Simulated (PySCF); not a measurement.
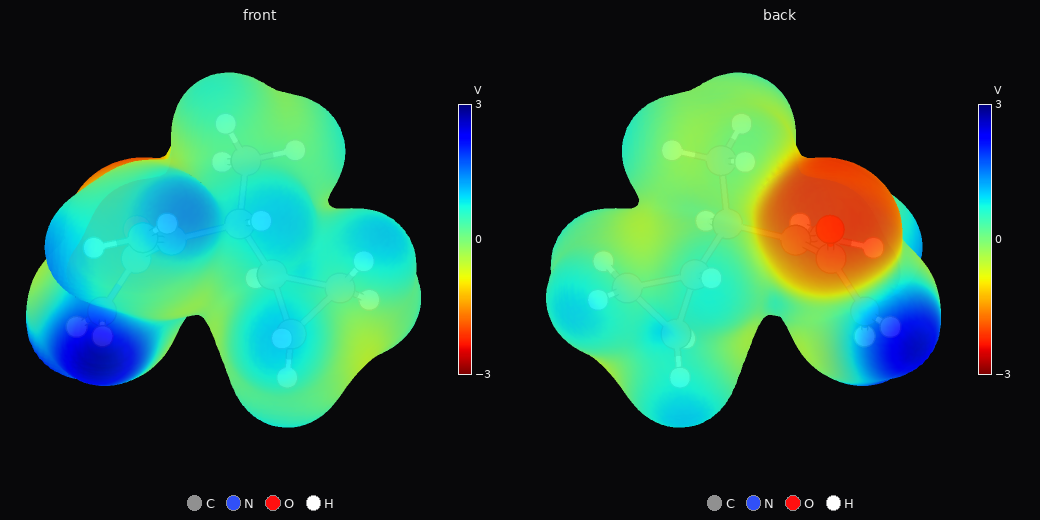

Figure. C8H13NO. The molecular electrostatic potential painted on the density surface at 0.004 e/bohr³, seen from the front and from behind; red is negative and blue positive.

Geometry: GFN2-xTB.

Computed with PySCF 2.14.0, PBE0/pcSseg-1, SCF density, gas phase, non-relativistic.

| atom | x (Å) | y (Å) | z (Å) |
| --- | --- | --- | --- |
| C | 1.7382 | -0.6094 | 1.5259 |
| C | 1.0875 | -0.3767 | 0.3943 |
| C | 1.7848 | 0.2717 | -0.7625 |
| N | 2.4595 | 1.3985 | -0.4272 |
| O | 1.7655 | -0.1498 | -1.8991 |
| C | -0.3537 | -0.7664 | 0.1806 |
| C | -0.4457 | -1.9738 | -0.7575 |
| C | -1.1293 | 0.4062 | -0.3878 |
| C | -1.5798 | 1.5071 | 0.5241 |
| C | -2.5831 | 0.5611 | -0.0640 |
| H | 2.7787 | -0.3597 | 1.6542 |
| H | 1.2608 | -1.0969 | 2.3605 |
| H | 2.9608 | 1.8962 | -1.1444 |
| H | 2.4486 | 1.7650 | 0.5070 |
| H | -0.7824 | -1.0367 | 1.1524 |
| H | -1.4891 | -2.2194 | -0.9408 |
| H | 0.0483 | -2.8355 | -0.3144 |
| H | 0.0362 | -1.7439 | -1.7035 |
| H | -0.8135 | 0.6860 | -1.3851 |
| H | -1.5573 | 2.5240 | 0.1625 |
| H | -1.3531 | 1.4174 | 1.5764 |
| H | -3.2469 | 0.9285 | -0.8316 |
| H | -3.0396 | -0.1666 | 0.5901 |

Q: Where is the surface potential most negative and most positive?

A: The most negative region (about −2.1 V) lies over O5, the most positive (about +2.7 V) over H14. O5 is a likely acceptor of a hydrogen bond.

Q: How polar is the molecule by this calculation?

A: Its dipole moment is 3.42 D.

Run time: the PBE0/pcSseg-1 NMR shielding run behind this (23 atoms in its input) needed 2.9 min (wall time) on one thread (processor not recorded).
